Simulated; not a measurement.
**Simulated STM of graphene, 2 layers, AA**

Wanted: filled- and empty-state images of graphene, 2 layers, AA.

Method: plane-wave DFT, PBE-D3(BJ), built-in PAW, in the first sound run; inputs show where later runs differ.

**1. The structure**

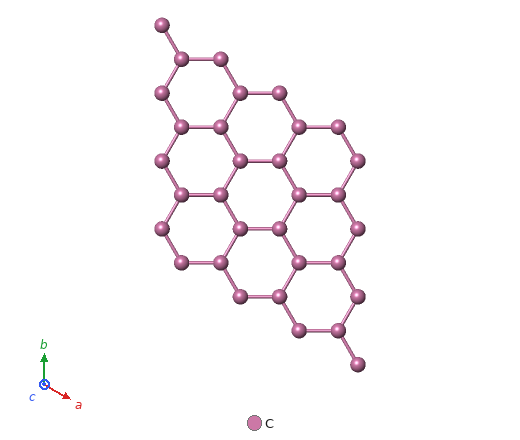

The cell as given, from above (carbon pink). 4×4×1 cells are drawn.

The cell holds 4 atoms: 4 C. Cell: a = 2.467 Å, b = 2.467 Å, c = 37.750 Å, α = 90.0°, β = 90.0°, γ = 120.0°. Vacuum lies along c.

**2. Relaxing the slab**

The starting cell is a guess, so the in-plane lattice and the atoms are relaxed first, with the slab cut off from its images along the normal.

File input.yaml:

```yaml
crystal:
  lattice:
    - [2.467, 0.0, 0.0]
    - [-1.2335, 2.1364846711, 0.0]
    - [0.0, 0.0, 37.750000002]
  atoms:
    - { symbol: C, position: [0.6666666667, 0.3333333333, 0.455629139] }
    - { symbol: C, position: [0.3333333333, 0.6666666667, 0.455629139] }
    - { symbol: C, position: [0.6666666667, 0.3333333333, 0.544370861] }
    - { symbol: C, position: [0.3333333333, 0.6666666667, 0.544370861] }
  periodic: [true, true, false]
kpoints:
  mp_grid: { grid: [13, 13, 1] }
hamiltonian:
  xc: pbe
  dispersion: d3bj
scf:
  occupations: { method: fermi_dirac, width: 0.05 }
  convergence: { dr2_threshold: 1.0e-09 }
relax:
  f_tol: 0.015
  max_steps: 90
  cell: {}
output:
  write_potential: true
  write_density: true
  volumetric_format: npy
```

Run with:

```console
> dft run input.yaml --threads 2 --pin off --max-ram 3072MiB --backend cpu --events-out ev --progress --plain --runs-dir out
```

Numbers of over 12 decimals in the logs are rounded to 6 here.

What it wrote:

```text
Warning: relax.cell: scf.convergence.dr2_threshold = 1e-9 eV is looser than the 2.24438552741e-10 eV advised for a relaxation that steers and ends on the stress (1e-10 eV for each atom of the cell: 4, times the square of relax.cell.stress_2d_tol = 0.05 N/m over 13.4 Å (the atoms' height at the walk's start and 5 Å past either face), 3.745e-2 GPa, over a crystal's default 0.05). What an SCF threshold leaves in a stress goes as its square root, and in the free energy as the threshold itself, and one threshold admits the most on a small cell: [figures from the program's tests cut] Set scf.convergence.dr2_threshold to 2.24438552741e-10 eV or tighter. [rest of the remark cut]
Engine: dft, aarch64-unknown-linux-gnu
Pseudopotentials: kind: paw
Pseudopotential: C, paw, valence charge 4, recommended cutoff 420 eV (normal), C.paw
Functional definition: PBE
  parameter kappa = 0.804
  parameter beta = 0.066725
  exchange = pbe_x(kappa = kappa, mu = beta*pi^2/3)
  correlation = pbe_c(beta = beta)
Crystal: 4 atoms, lattice volume = 198.969 Å³
Basis set: ecut = 420 eV, 3769 PW (Γ), exchange–correlation on 36×36×512 points (8 copies of the dense FFT grid, shifted against one another)
Bands: 12, of which v1, the nominal top of the filled ones, is band 8 counted from 1 (7 counted from 0)
Symmetry: 24 space group operations
Space group: P6/mmm (ITA 191), of the structure as read, at distance tolerance 5.8e-5 Å
k-points: 21 of 169
Non-local potential: C, projectors of the file, l = 0: 2, l = 1: 2, l = 2: 1
PAW form: soft (Blöchl's): semilocal exchange-correlation on the pseudo side does not see the compensation charge
PAW one-centre angular grid: C, 110 points (default); XC on 64 Gauss nodes
Initial density: superposition of atomic densities (neutral atoms: chi_scale 0, normalization atom), corrected by the library's trained network
Initial wavefunctions: pseudopotential atomic-orbital guess
Functional: x = pbe(κ = 0.804, μ = 0.219515), c = pbe(β = 0.066725)
SCF iter   1: F=—  HF=-1004.196566 eV  |F-HF|=—  |Δ(HF+E_count)|=         —  Δρ=1.54e-3  dr2=5.53e-3  ethr=1.77e-3  ⟨swp⟩=13.1  Hψ=2469  notcnv=0
preconditioner: auto → Resta (q_TF=auto, 1.792 Å⁻¹)  ε∞=1.5  [insulator: Δε(μ)=0.849 eV  Ē_g=14.882 eV  σ=0.050 eV  W_gap=1.00  n_scr=20 (ndim 8)  ℏωp=10.5 eV  f_vac=0.800  D(μ)=0.00/eV (n_scr^D=0)  ε∞_Penn≈1.5  vacuum switching on, ρ_ref=1.6e-2 e/Å³]
SCF iter   2: F=—  HF=-1004.195924 eV  |F-HF|=—  |Δ(HF+E_count)|=   6.42e-4  Δρ=7.20e-4  dr2=9.81e-4  ethr=3.46e-5  ⟨swp⟩=3.4  Hψ=723  notcnv=0  defer=1
SCF iter   3: F=—  HF=-1004.196047 eV  |F-HF|=—  |Δ(HF+E_count)|=   1.23e-4  Δρ=1.68e-4  dr2=8.89e-5  ethr=6.13e-6  ⟨swp⟩=3.1  Hψ=570  notcnv=0
SCF iter   4: F=—  HF=-1004.196018 eV  |F-HF|=—  |Δ(HF+E_count)|=   2.91e-5  Δρ=7.02e-5  dr2=5.67e-6  ethr=5.55e-7  ⟨swp⟩=3.1  Hψ=515  notcnv=0
SCF iter   5: F=—  HF=-1004.196048 eV  |F-HF|=—  |Δ(HF+E_count)|=   3.03e-5  Δρ=1.39e-5  dr2=3.15e-7  ethr=3.54e-8  ⟨swp⟩=3.0  Hψ=570  notcnv=0
SCF iter   6: F=—  HF=-1004.196071 eV  |F-HF|=—  |Δ(HF+E_count)|=   2.30e-5  Δρ=3.04e-6  dr2=9.93e-9  ethr=1.97e-9  ⟨swp⟩=3.1  Hψ=524  notcnv=0
SCF iter   7: F=-1004.196071 eV  HF=-1004.196071 eV  |F-HF|=4.25e-11  |Δ(HF+E_count)|=   5.66e-9  Δρ=2.38e-7  dr2=2.03e-10  ethr=6.25e-12  ⟨swp⟩=10.9  Hψ=1831  notcnv=0
SCF 1 converged in 7 iterations: F = -1004.196071 eV  dr2 = 2.03e-10
  greatest PAW one-centre occupation: 0.672 electrons in one spin orbital (limit 2), on the C atom at site 3 (counted from 0), in its partial waves of l = 0
relax step   1: F+E_penalty+E_count = -1004.19607081 eV  Δ(F+E_penalty+E_count) = +0.000e0 eV  max|allowed force component| = 6.007e-2 eV/Å  Δτ_max = 0.0000 Å  P = -0.838 N/m  Ω = 198.969 Å³  fix = [c, alpha, beta]  reactions: c -0.000 N/m  (7 SCF iters, accepted)
Crystal: 4 atoms, lattice volume = 198.715 Å³
Initial density: handed on by an earlier stage of this run
Initial wavefunctions: those handed on with the density
SCF iter   1: F=—  HF=-1004.650279 eV  |F-HF|=—  |Δ(HF+E_count)|=         —  Δρ=2.96e-2  dr2=1.48e0  ethr=3.10e-3  ⟨swp⟩=11.6  Hψ=2214  notcnv=0
preconditioner: auto → Resta (q_TF=auto, 1.793 Å⁻¹)  ε∞=1.5  [insulator: Δε(μ)=1.213 eV  Ē_g=14.871 eV  σ=0.050 eV  W_gap=1.00  n_scr=20 (ndim 8)  ℏωp=10.5 eV  f_vac=0.788  D(μ)=0.00/eV (n_scr^D=0)  ε∞_Penn≈1.5  vacuum switching on, ρ_ref=1.6e-2 e/Å³]
SCF iter   2: F=—  HF=-1004.242498 eV  |F-HF|=—  |Δ(HF+E_count)|=   4.08e-1  Δρ=1.05e-2  dr2=1.55e-1  ethr=3.10e-3  ⟨swp⟩=4.8  Hψ=823  notcnv=0
SCF iter   3: F=—  HF=-1004.211073 eV  |F-HF|=—  |Δ(HF+E_count)|=   3.14e-2  Δρ=5.33e-3  dr2=2.26e-2  ethr=9.66e-4  ⟨swp⟩=4.3  Hψ=555  notcnv=0  defer=1
SCF iter   4: F=—  HF=-1004.208642 eV  |F-HF|=—  |Δ(HF+E_count)|=   2.43e-3  Δρ=4.59e-4  dr2=3.11e-4  ethr=1.41e-4  ⟨swp⟩=3.7  Hψ=646  notcnv=0
SCF iter   5: F=—  HF=-1004.208727 eV  |F-HF|=—  |Δ(HF+E_count)|=   8.46e-5  Δρ=1.71e-4  dr2=1.30e-4  ethr=1.95e-6  ⟨swp⟩=3.2  Hψ=572  notcnv=0
SCF iter   6: F=—  HF=-1004.208690 eV  |F-HF|=—  |Δ(HF+E_count)|=   3.66e-5  Δρ=4.74e-5  dr2=1.05e-5  ethr=8.14e-7  ⟨swp⟩=2.8  Hψ=398  notcnv=0
SCF iter   7: F=—  HF=-1004.208634 eV  |F-HF|=—  |Δ(HF+E_count)|=   5.55e-5  Δρ=7.88e-6  dr2=3.61e-7  ethr=6.55e-8  ⟨swp⟩=3.5  Hψ=508  notcnv=0
SCF iter   8: F=—  HF=-1004.208658 eV  |F-HF|=—  |Δ(HF+E_count)|=   2.40e-5  Δρ=6.35e-7  dr2=2.20e-9  ethr=2.26e-9  ⟨swp⟩=2.6  Hψ=481  notcnv=0
SCF iter   9: F=-1004.208658 eV  HF=-1004.208658 eV  |F-HF|=3.09e-11  |Δ(HF+E_count)|=  7.53e-11  Δρ=1.23e-7  dr2=1.52e-11  ethr=6.25e-12  ⟨swp⟩=10.8  Hψ=1804  notcnv=0
SCF 2 converged in 9 iterations: F = -1004.208658 eV  dr2 = 1.52e-11
relax step   2: F+E_penalty+E_count = -1004.20865845 eV  Δ(F+E_penalty+E_count) = -1.259e-2 eV  max|allowed force component| = 1.117e-2 eV/Å  Δτ_max = 0.1950 Å  P = -0.048 N/m  Ω = 198.715 Å³  energy of the carried Pulay correction = +1.446e-4 eV  fix = [c, alpha, beta]  reactions: c -0.000 N/m  (9 SCF iters, accepted)
Crystal: 4 atoms, lattice volume = 198.701 Å³
iter 1 solved again at ethr=2.47e-4 eV; its pass at ethr=3.10e-3 eV (dr2=3.95e-2 eV) is discarded
SCF iter   1: F=—  HF=-1004.221322 eV  |F-HF|=—  |Δ(HF+E_count)|=         —  Δρ=4.88e-3  dr2=3.93e-2  ethr=2.47e-4  ⟨swp⟩=2.1  Hψ=2020  notcnv=0
preconditioner: auto → Resta (q_TF=auto, 1.793 Å⁻¹)  ε∞=1.5  [insulator: Δε(μ)=1.149 eV  Ē_g=14.821 eV  σ=0.050 eV  W_gap=1.00  n_scr=20 (ndim 8)  ℏωp=10.5 eV  f_vac=0.795  D(μ)=0.00/eV (n_scr^D=0)  ε∞_Penn≈1.5  vacuum switching on, ρ_ref=1.6e-2 e/Å³]
SCF iter   2: F=—  HF=-1004.210711 eV  |F-HF|=—  |Δ(HF+E_count)|=   1.06e-2  Δρ=1.71e-3  dr2=4.36e-3  ethr=2.46e-4  ⟨swp⟩=3.6  Hψ=551  notcnv=0
SCF iter   3: F=—  HF=-1004.209871 eV  |F-HF|=—  |Δ(HF+E_count)|=   8.41e-4  Δρ=8.87e-4  dr2=5.98e-4  ethr=2.72e-5  ⟨swp⟩=2.8  Hψ=435  notcnv=0
SCF iter   4: F=—  HF=-1004.209801 eV  |F-HF|=—  |Δ(HF+E_count)|=   7.00e-5  Δρ=3.80e-4  dr2=1.15e-4  ethr=3.73e-6  ⟨swp⟩=2.1  Hψ=381  notcnv=0
SCF iter   5: F=—  HF=-1004.209787 eV  |F-HF|=—  |Δ(HF+E_count)|=   1.43e-5  Δρ=7.26e-5  dr2=4.00e-6  ethr=7.17e-7  ⟨swp⟩=2.7  Hψ=428  notcnv=0
SCF iter   6: F=—  HF=-1004.209709 eV  |F-HF|=—  |Δ(HF+E_count)|=   7.76e-5  Δρ=1.06e-5  dr2=9.29e-8  ethr=2.50e-8  ⟨swp⟩=3.2  Hψ=471  notcnv=0
SCF iter   7: F=—  HF=-1004.209729 eV  |F-HF|=—  |Δ(HF+E_count)|=   2.02e-5  Δρ=1.03e-6  dr2=1.11e-9  ethr=5.81e-10  ⟨swp⟩=2.5  Hψ=436  notcnv=0
SCF iter   8: F=-1004.209729 eV  HF=-1004.209729 eV  |F-HF|=2.23e-11  |Δ(HF+E_count)|=   5.32e-9  Δρ=9.62e-8  dr2=1.76e-11  ethr=6.25e-12  ⟨swp⟩=10.3  Hψ=1728  notcnv=0
SCF 3 converged in 8 iterations: F = -1004.209729 eV  dr2 = 1.76e-11
relax step   3: F+E_penalty+E_count = -1004.20972912 eV  Δ(F+E_penalty+E_count) = -1.071e-3 eV  max|allowed force component| = 5.962e-3 eV/Å  Δτ_max = 0.0306 Å  P = -0.038 N/m  Ω = 198.701 Å³  energy of the carried Pulay correction = +1.528e-4 eV  fix = [c, alpha, beta]  reactions: c -0.000 N/m  (8 SCF iters, accepted)
[...]
relax step   4: F+E_penalty+E_count = -1004.21005408 eV  Δ(F+E_penalty+E_count) = -3.250e-4 eV  max|allowed force component| = 1.930e-3 eV/Å  Δτ_max = 0.0350 Å  P = -0.013 N/m  Ω = 198.675 Å³  energy of the carried Pulay correction = +1.674e-4 eV  fix = [c, alpha, beta]  reactions: c -0.000 N/m  (8 SCF iters, accepted)
Initial wavefunctions: pseudopotential atomic-orbital guess (no wavefunctions were taken with the density)
iter 1 solved again at ethr=2.78e-7 eV; its pass at ethr=3.10e-3 eV (dr2=4.44e-5 eV) is discarded
SCF iter   1: F=—  HF=-1004.209886 eV  |F-HF|=—  |Δ(HF+E_count)|=         —  Δρ=3.59e-6  dr2=6.13e-9  ethr=2.78e-7  ⟨swp⟩=5.8  Hψ=3532  notcnv=0
eigensolver tolerance schedule: the retry pair's looser diagonalisation over-reported the residual by 7243.50 of it (diagonalisation noise at 1.85 of the residual, at the tolerance the schedule requests for it); recorded, not acted on — ethr = c·dr2/N_el stays at c = 1.0e-1
preconditioner: auto → Resta (q_TF=auto, 1.793 Å⁻¹)  ε∞=1.5  [insulator: Δε(μ)=1.102 eV  Ē_g=14.809 eV  σ=0.050 eV  W_gap=1.00  n_scr=20 (ndim 8)  ℏωp=10.5 eV  f_vac=0.795  D(μ)=0.00/eV (n_scr^D=0)  ε∞_Penn≈1.5  vacuum switching on, ρ_ref=1.6e-2 e/Å³]
SCF iter   2: F=—  HF=-1004.209889 eV  |F-HF|=—  |Δ(HF+E_count)|=   3.61e-6  Δρ=1.97e-6  dr2=2.98e-9  ethr=3.83e-11  ⟨swp⟩=5.0  Hψ=767  notcnv=0
SCF iter   3: F=-1004.209889 eV  HF=-1004.209889 eV  |F-HF|=2.33e-9  |Δ(HF+E_count)|=   3.45e-9  Δρ=1.18e-6  dr2=5.34e-10  ethr=6.25e-12  ⟨swp⟩=14.4  Hψ=2366  notcnv=0
SCF 5 converged in 3 iterations: F = -1004.209889 eV  dr2 = 5.34e-10
  greatest PAW one-centre occupation: 0.672 electrons in one spin orbital (limit 2), on the C atom at site 2 (counted from 0), in its partial waves of l = 0
relax step   5: F+E_penalty+E_count = -1004.20988921 eV  Δ(F+E_penalty+E_count) = +1.649e-4 eV  max|allowed force component| = 1.936e-3 eV/Å  Δτ_max = 0.0000 Å  P = -0.018 N/m  Ω = 198.675 Å³  fix = [c, alpha, beta]  reactions: c -0.000 N/m  stress off target by 1.82e-2 N/m on what of the cell is left free  SCF on the basis re-selected at this cell (its energy is not comparable with the rows above)  (3 SCF iters)
basis re-selected at this cell: Δ(F+E_penalty+E_count) = +1.649e-4 eV, ΔP = -0.005 N/m vs the last step (what re-selecting the basis moved, of the pressure what is left beyond the Pulay correction that the steps carried, after the strain that the cell walked since its last selection, with what the two solves' SCF thresholds leave and, on support functions, any second-order correction that the steps lacked; it is no m [...]
WARN: The output density's exchange-correlation potential varies sharply where the density is thin. Do not read a vacuum level from v_tot or v_xc, or from such a field of the output density. On a cell that repeats whose density bears no net charge and no dipole along the vacuum's axis use v_es (v_loc + v_h of the components); under efield.dipole_correction with no amplitude use v_es + v_field, which holds any externa [...]
SCF converged after 3 iterations
Free energy (F): -1004.209889 eV
Harris-Foulkes:  -1004.209889 eV  (|F-HF|=2.33e-9)
Internal energy: -1004.209888 eV  (E = F + TS)
E sigma→0 (E₀):  -1004.209889 eV
Entropy (-TS):   -0.000001 eV (-0.000 meV/atom)
Fermi energy:    -4.258436 eV
--- Per-component energies (eV) ---
  E_band       = -214.572069
  E_kinetic    = 363.533241
  E_local      = -32792.947984  (includes V_loc(G=0)·N_el)
  E_nonlocal   = 109.194992
  E_hartree    = 16185.244289
  E_xc         = -191.943567
  E_vxc        = -237.624800  (∫ρ·V_xc dr)
  E_paw        = -397.377525  (= ΣΔE_a)
  E_vpaw       = -27.216211  (= ΣTr[D̂ρ^β])
  E_aug_tail   = 0.000030  (compensation charges beyond the density's cutoff)
  E_ewald      = 15720.541890
  E_disp       = -0.455252  (pairwise vdW)
  E_smearing   = -0.000001  (= −TS)
  E_closure    = 0.000000  (closes the sum)
  Σ components = -1004.209889   (vs F -1004.209889, Δ=0.00e0)
--- Forces (eV/Å), atoms counted from 1 ---
  atom   1  C      0.00000000     0.00000000    -0.00193609
  atom   2  C      0.00000000    -0.00000000    -0.00193609
  atom   3  C      0.00000000     0.00000000     0.00193609
  atom   4  C      0.00000000    -0.00000000     0.00193609
  max |Σ_I F_I| component: 1.11e-16 eV/Å
--- 2D stress c σ (N/m, compression-positive) ---
       -0.018181       0.000000       0.000000
        0.000000      -0.018181       0.000000
        0.000000       0.000000       0.000000
  P = ½ c Tr σ = -0.0182 N/m
--- Band table (eV; the first three rows and the last of 21) ---
  k-point 0: bands = [... 4 lower, -7.3063, -7.3063, -7.2981, -7.2981, -0.8950, -0.5095, 0.2042, 0.2742]
  k-point 1: bands = [... 4 lower, -7.8673, -7.8567, -7.5986, -7.5898, -0.7072, -0.3186, 0.3983, 0.4687]
  k-point 2: bands = [... 4 lower, -9.3090, -9.2916, -8.3052, -8.2947, -0.1441, 0.2533, 0.9806, 1.0522]
  k-point 20: bands = [... 4 lower, -14.6025, -14.5673, -5.2612, -4.8096, -3.7072, -3.2882, 5.7005, 7.1488]
  the weakly bound empty levels are not read free of the cell's end (no_gap_told)
--- Relaxed structure (4 steps of the walk, 4 accepted, 1 SCFs on fresh bases) ---
  F+E_penalty+E_count = -1004.20988921 eV   max|allowed force component| = 1.936e-3 eV/Å   (the final SCF, on the basis selected at the relaxed cell)
  cell:  # Å, volume = 198.6752 Å³
    - [2.465177, 0.0, 0.0]
    - [-1.232588, 2.134906, 0.0]
    - [0.0, 0.0, 37.750000002]
  atoms:
    - { symbol: C, position: [0.666667, 0.333333, 0.452201] }
    - { symbol: C, position: [0.333333, 0.666667, 0.452201] }
    - { symbol: C, position: [0.666667, 0.333333, 0.547799] }
    - { symbol: C, position: [0.333333, 0.666667, 0.547799] }
```

It took 17 s on 2 threads of Arm Neoverse N1, shared host; peak memory 0.41 GiB.

Step by step:

```
step  energy less that of the first step (eV)  largest force component (eV/Å)  volume (Å³)
   1                                   0.0000                          0.0601       198.97
   2                                  -0.0126                          0.0112       198.72
   3                                  -0.0137                          0.0060       198.70
   4                                  -0.0140                          0.0019       198.68
  5*                                  -0.0138                          0.0019       198.68
```

Relaxation steps marked * repeat the geometry before them on a plane-wave basis chosen anew for their cell, so energy and pressure can jump there.

Forces are held to the 24 operations that the run works with; a distortion that breaks them can't arise in this run.

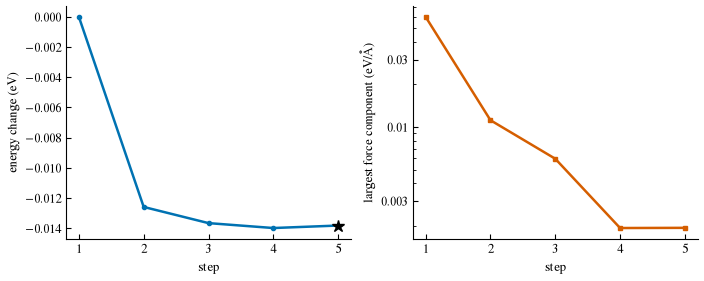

Energy and largest force along the relaxation. Stars mark steps on a basis chosen anew.

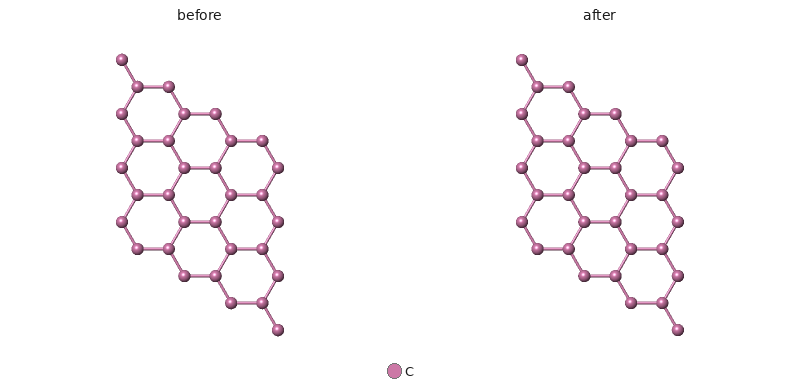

The structure before and after the relaxation, drawn at the same scale.

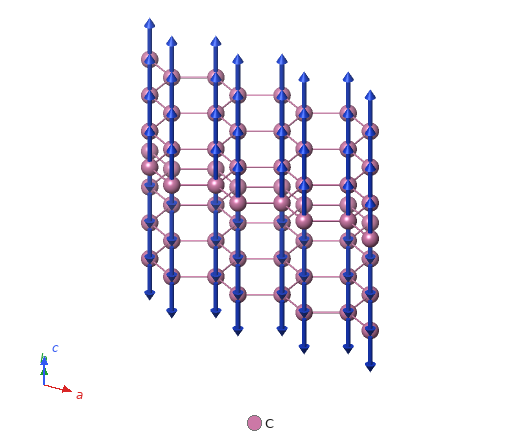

Displacements in the relaxation, exaggerated, measured against the changing cell; the longest in the cell stands for 0.13 Å. 4×4×1 cells are drawn.

```
cell as run  before  after  change
      a (Å)   2.467  2.465  -0.1 %
      b (Å)   2.467  2.465  -0.1 %
```

The atoms that moved most (Å, along periodic axes as changes of fractional coordinates times the final cell, across vacuum about the mean position):

```
atom     dx     dy      dz  length
  C1  0.000  0.000  -0.129   0.129
  C2  0.000  0.000  -0.129   0.129
  C3  0.000  0.000   0.129   0.129
  C4  0.000  0.000   0.129   0.129
```

The relaxed structure:

```xyz
4
Lattice="2.4652 0.0000 0.0000 -1.2326 2.1349 0.0000 0.0000 0.0000 37.7500" Properties=species:S:1:pos:R:3
C     1.2326    0.7116   17.0706
C     0.0000    1.4233   17.0706
C     1.2326    0.7116   20.6794
C     0.0000    1.4233   20.6794
```

The lattice constant a goes from 2.467 to 2.465 Å.

[end of part 1 of 3]

[Logs are printed without paths, hosts, clocks, repeated set-up lines and the standing remarks that a program may print on its own settings, such as how far it seeks lower states.]

[Hosts, paths, dates, database ids (printed as entryN), source tags and the programs' standing remarks are cut or masked in the printed files.]
